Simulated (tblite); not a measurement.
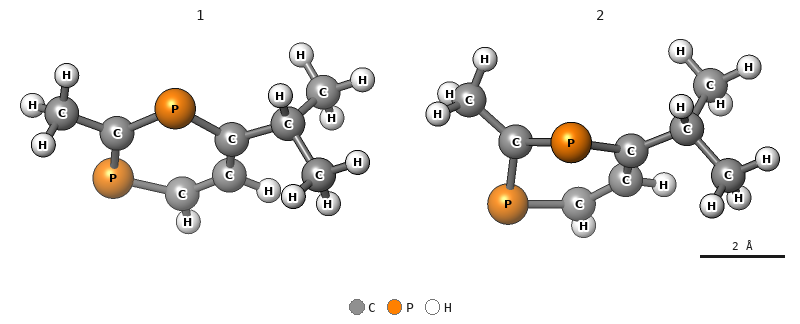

Two geometries of C8H12P2, drawn at one scale. One is the start of a relaxation, the other its converged end. A ball-and-stick model, seen from a free direction.

Theory: GFN2-xTB geometry optimisation, gas phase (tblite 0.8.0). 

> Which geometry has the lower energy?

Structure 1 is the relaxed one. The largest move after the best rigid fit is that of a P atom, 1.00 Å. Largest moves by element: P 1.00 Å, H 0.81 Å, C 0.47 Å. Near-neighbour distances that change, for instance: C–P 1.865 → 1.746 Å, C–P 1.834 → 1.732 Å, C–C 1.417 → 1.380 Å, C–H 1.105 → 1.088 Å. Bond angles that change, for instance: P–C–P 117.2° → 129.4°, C–P–C 97.5° → 105.0°, C–P–C 97.0° → 103.3°. Among other motions, torsion angles change about C–P by about 55°, C–P by about 50°, C–P by about 30°. Over 115 geometry steps the energy falls by 37.3 kcal/mol. The run took 1.8 s on 1 thread of Arm Neoverse N1, with other jobs on the host.
